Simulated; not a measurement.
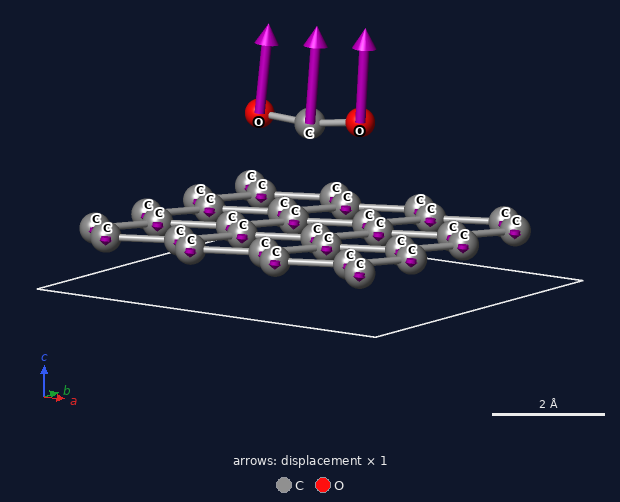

This is a relaxation of a slab of composition C33O2. The starting structure is drawn; purple arrows show the displacements, at their true length.

A ball-and-stick model of the cell of the calculation, outlined in the plane, without the vacuum (origin shifted), seen slightly off an axis.

It is CO2 on graphene monolayer, set down by a guess. The run was meant to prepare an end point of a later path (molecule hop) calculation, from a guessed geometry; whether the relaxed structure still is that end point isn't judged here.

Method: DFT PBE, scalar-relativistic, plane waves, PAW. (plane-wave cutoff 420 eV; k-point mesh 2 × 2 × 1; occupations fermi dirac; smearing width 0.02 eV; no spin polarisation; atoms relaxed in a fixed cell; force threshold 0.03 eV/Å; at most 60 steps)

### Describe the change and its energy.

Over 12 accepted moves (13 points after the start) the energy falls by 4.247 eV per cell of the calculation. Largest force component: 4.3 eV/Å at the start, 0.006 eV/Å at the end. 1 step only repeated the SCF at the same geometry. The atom that moves furthest relative to the structure's centre is a C atom (1.78 Å along the normal (+c)). Largest moves by element: C 1.78 Å, O 1.73 Å. The cell doesn't change. Among the angles between lasting bonds that change: O–C–O 170.2° → 179.9°. Cost: 2.7 min on 2 threads of Intel(R) Xeon(R) Platinum 8259CL CPU @ 2.50GHz (Skylake/Cascade Lake) (shared host), peak memory 1.8 GiB.
